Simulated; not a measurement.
# Ga (hcp): from the first guess to the electronic structure, part 2 of 2

Task: find the zero-pressure cell of Ga (hcp) and describe its electrons. Whether the element takes this structure at low temperature is a separate question.

DFT r²SCAN, scalar-relativistic, plane waves, PAW (the target; the first runs use scalar-relativistic PBE). Earlier steps stand in the parts before.

### Step 6. Next volume: 17.964 Å³/atom, shape and atoms relaxed

The input, input.yaml:

```yaml
crystal:
  lattice:
    - [2.9477879116, 0.0, 0.0]
    - [-1.4738939558, 2.5528592164, 0.0]
    - [0.0, 0.0, 4.7743056384]
  atoms:
    - { symbol: Ga, position: [0.3333333333, 0.6666666667, 0.75] }
    - { symbol: Ga, position: [0.6666666667, 0.3333333333, 0.25] }
basis:
  ecutwfc: 500
  ecutrho_ratio: 4
kpoints:
  mp_grid: { grid: [16, 16, 10] }
hamiltonian:
  xc: r2scan
scf:
  occupations: { method: gaussian, width: 0.05 }
output:
  forces: true
  stress: true
  eigenvalues: true
relax:
  f_tol: 0.01
  max_steps: 40
  cell: { stress_tol: 0.1, fix: [volume] }
```

What it wrote, shortened:

```text
Warning: RAYON_NUM_THREADS=2 ignored (pool sized by the plan → 2); use --threads N
[...]
Pseudopotentials: kind: paw
Pseudopotential: Ga, paw, valence charge 13, recommended cutoff 500 eV (meta_gga), Ga.paw
Functional definition: r2SCAN
[...]
Crystal: 2 atoms, lattice volume = 35.928 Å³
Basis set: ecut = 500 eV, 941 PW (Γ), exchange–correlation on 96×96×144 points (64 copies of the dense FFT grid, shifted against one another)
Bands: 17, of which v1, the nominal top of the filled ones, is band 13 counted from 1 (12 counted from 0)
Symmetry: 24 space group operations
Space group: P63/mmc (ITA 194), of the structure as read, at distance tolerance 3.3e-5 Å
k-points: 180 of 2560
[...]
SCF iter   1: F=—  HF=-7580.219604 eV  |F-HF|=—  |Δ(HF+E_count)|=         —  Δρ=1.20e-2  dr2=1.94e-2  dr2_τ=8.93e-4  ethr=1.77e-3  ⟨swp⟩=5.1  Hψ=13643  notcnv=0
[...]
  atom   2  Ga     0.00000000     0.00000000     0.00000000
[...]
--- Stress (GPa, compression-positive) ---
        0.042570       0.000000       0.000000
        0.000000       0.042570       0.000000
        0.000000       0.000000      -0.090999
  P = ⅓ Tr σ = -0.0020 GPa (-0.020 kbar)
--- Band table (eV; the first three rows and the last of 180) ---
  k-point 0: bands = ["-5.2958", "-5.1855", "-5.1708", "-5.1708", "-5.1430", "-5.1430", "-5.0995", "-5.0995", "-4.9418", "-4.9418", "-1.7489", "5.2270", "5.8523", "20.8584", "20.8584", "22.9643", "22.9643"]
[...]
--- Relaxed structure (1 steps of the walk, 1 accepted, 1 SCFs on fresh bases) ---
  F+E_penalty+E_count = -7580.22613349 eV   max|allowed force component| = 1.850e-17 eV/Å   (the final SCF, on the basis selected at the relaxed cell)
  cell:  # Å, volume = 35.9280 Å³
    - [2.947787911591757, 0.0, 0.0]
    - [-1.4738939557958786, 2.5528592164071386, 0.0]
    - [0.0, 0.0, 4.7743056384]
  atoms:
    - { symbol: Ga, position: [0.33333333333333337, 0.6666666666666667, 0.75] }
    - { symbol: Ga, position: [0.6666666666666667, 0.33333333333333337, 0.25] }
```

Run time: 9.8 s. Hardware: 2 threads of an Arm CPU, shared host; peak memory 0.5 GiB.

Relaxation path:

```csv
step,energy from step 1 (meV/atom),largest force component (eV/Å),pressure (GPa),volume (Å³/atom)
1,0.0,0.000,0.00,17.964
2,0.0,0.000,0.00,17.964
```

Step 1 is the start. Step 2 repeats the geometry before it on a plane-wave basis chosen anew for the final cell, which leaves the energy as it was.

This gives: volume 17.964 Å³/atom, pressure 0.00 GPa, no gap.

### Step 7. The volume search in one table

```csv
step,level,mesh,relaxed,volume (Å³/atom),pressure (GPa)
2,PBE,8×8×4,all,19.059,-0.16
3,r²SCAN,16×16×10,"shape, atoms",19.059,-2.96
4,r²SCAN,16×16×10,"shape, atoms",18.683,-2.08
5,r²SCAN,16×16×10,"shape, atoms",17.936,0.09
6,r²SCAN,16×16×10,"shape, atoms",17.964,0.00
```

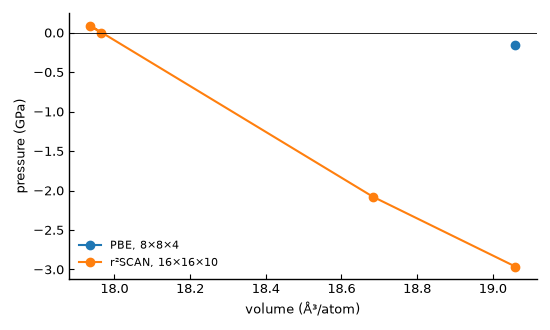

Pressure against volume, run by run.

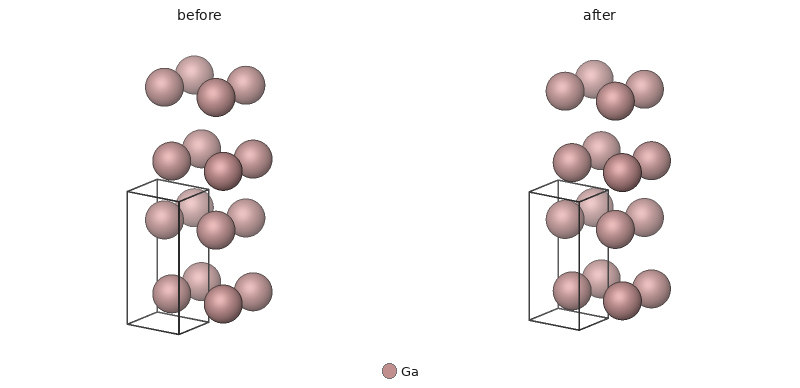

Before and after, drawn at the same scale.

The cell before and after:

| cell as typed | before | after | change |
| --- | --- | --- | --- |
| a (Å) | 3.026 | 2.948 | -2.6 % |
| b (Å) | 3.026 | 2.948 | -2.6 % |
| c (Å) | 4.942 | 4.774 | -3.4 % |
| volume (Å³/atom) | 19.595 | 17.964 | -8.3 % |
| shortest distance (Å) | 3.026 | 2.932 | -3.1 % |
| space group | P6_3/mmc | P6_3/mmc | same |

### Step 8. The electronic structure

input.yaml: that of step 6 with these lines changed.

```diff
@@ -13,2 +13,8 @@
   mp_grid: { grid: [16, 16, 10] }
+  band_path:
+    path:
+      - [[0.0, 0.0, 0.0], [0.5, 0.0, 0.0], [0.33333333, 0.33333333, 0.0], [0.0, 0.0, 0.0], [0.0, 0.0, 0.5], [0.5, 0.0, 0.5], [0.33333333, 0.33333333, 0.5], [0.0, 0.0, 0.5]]
+      - [[0.5, 0.0, 0.5], [0.5, 0.0, 0.0]]
+      - [[0.33333333, 0.33333333, 0.5], [0.33333333, 0.33333333, 0.0]]
+    npoints: 14
 hamiltonian:
@@ -21,5 +27,4 @@
   eigenvalues: true
-relax:
-  f_tol: 0.01
-  max_steps: 40
-  cell: { stress_tol: 0.1, fix: [volume] }
+  populations: true
+  dos: { projected: true, de: 0.02, nscf_kmesh: { grid: [24, 24, 15] } }
+  bader: true
```

What it wrote, shortened:

```text
Warning: RAYON_NUM_THREADS=2 ignored (pool sized by the plan → 2); use --threads N
[...]
[... 3 set-up lines as earlier in the session ...]
[...]
Crystal: 2 atoms, lattice volume = 35.928 Å³
Basis set: ecut = 500 eV, 941 PW (Γ), exchange–correlation on 96×96×144 points (64 copies of the dense FFT grid, shifted against one another)
Bands: 17, of which v1, the nominal top of the filled ones, is band 13 counted from 1 (12 counted from 0)
[... 2 set-up lines as earlier in the session ...]
k-points: 180 of 2560
[...]
SCF iter   1: F=—  HF=-7580.219603 eV  |F-HF|=—  |Δ(HF+E_count)|=         —  Δρ=1.20e-2  dr2=1.94e-2  dr2_τ=8.93e-4  ethr=1.77e-3  ⟨swp⟩=5.1  Hψ=13637  notcnv=0
[...]
Entropy (-TS):   -0.000889 eV (-0.445 meV/atom)
Fermi energy:    10.340705 eV
[...]
--- Forces (eV/Å), atoms counted from 1 ---
  atom   1  Ga    -0.00000000     0.00000000     0.00000000
  atom   2  Ga     0.00000000    -0.00000000     0.00000000
[...]
--- Stress (GPa, compression-positive) ---
        0.042710       0.000000       0.000000
        0.000000       0.042710       0.000000
        0.000000       0.000000      -0.090910
  P = ⅓ Tr σ = -0.0018 GPa (-0.018 kbar)
--- Band table (eV; the first three rows and the last of 180) ---
  k-point 0: bands = ["-5.2959", "-5.1856", "-5.1708", "-5.1708", "-5.1431", "-5.1431", "-5.0996", "-5.0996", "-4.9419", "-4.9419", "-1.7489", "5.2270", "5.8523", "20.8584", "20.8584", "22.9643", "22.9643"]
[...]
--- Löwdin populations: 2 sites ---
  site symbol       q [e]
     0     Ga     12.9749
     1     Ga     12.9749
  spilling = 0.001928 (of n_electrons = 26.000000)
--- Bader charges: 2 sites ---
  site symbol  charge [e]  shift [e]
     0     Ga      0.0000     0.0000
     1     Ga      0.0000     0.0000
  estimated error of the sums over rays = 1.5e-5 e
```

Wall time 14 s (2 threads of an Arm CPU, shared host); peak memory 0.52 GiB.

In short: volume 17.964 Å³/atom, pressure 0.00 GPa, metallic.

From the band file, the three levels under and over the Fermi level at the path's corners (eV, zero at the Fermi level):

```csv
point,filled,empty
Γ,-12.09 -5.11 -4.49,
M,-6.09 -5.37,0.72 0.80 0.97
K,-4.10 -4.10 -2.63,2.81 2.81 2.92
A,-10.29 -10.29,
L,-4.37 -3.51 -3.51,
H,-2.08 -0.80 -0.80,
```

Empty levels over 3.2 eV, where the set of bands solved is no longer complete, are left out.

Where fewer filled levels are listed, no further ones lie within 9 eV under the Fermi level in the band file.

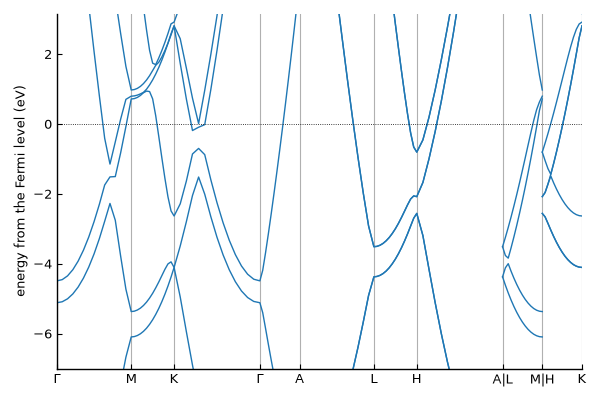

Bands along the path. Levels are joined in order of energy over 14 intervals a leg, so crossings can look like kinks. Deeper bands lie below the window.

The density of states, summed over windows 1 eV wide (Fermi level at zero):

```csv
from,to,total,Ga 4p,Ga 4s
-7,-6,0.52,0.28,0.24
-6,-5,0.54,0.27,0.26
-5,-4,0.58,0.31,0.27
-4,-3,0.63,0.33,0.29
-3,-2,0.62,0.36,0.26
-2,-1,0.71,0.48,0.22
-1,0,0.73,0.48,0.23
0,1,0.81,0.57,0.21
1,2,0.82,0.60,0.19
2,3,0.77,0.56,0.17
```

Below -7 eV the file holds 1.2 more states, down to its end at -10 eV.

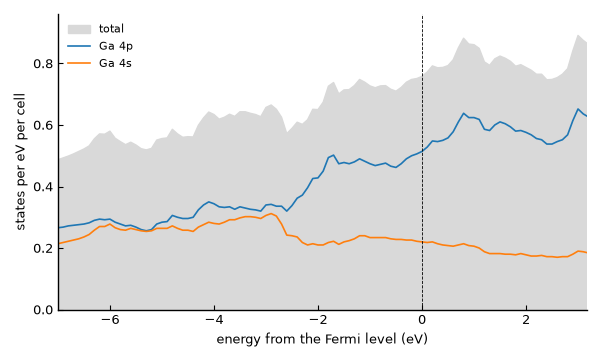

Total and projected density of states, in bins of 0.1 eV; the range shown is -7 to 3.163 eV.

### Step 9. Summary of results

This closing draws on all 2 parts. Changes of volume or cell count from the first structure of part 1.

```
                 quantity                                                                       value
              space group                                                          P6_3/mmc (No. 194)
        conventional cell  a = 2.948 Å, b = 2.948 Å, c = 4.774 Å, α = 90.00°, β = 90.00°, γ = 120.00°
                   volume                                                              17.964 Å³/atom
                 pressure                                                                    0.00 GPa
                      gap                                                                none (metal)
states at the Fermi level                                                        0.76 per eV per cell
```

**Reading.** Over the 5 runs shown the cell moved from 19.59 to 17.96 Å³/atom, a change of -8.3 %, where the pressure is zero within 0.01 GPa. There is no gap at this level of theory; the largest share of the states at the Fermi level is Ga 4p (70 % of the projected weight, then Ga 4s with 30 %).
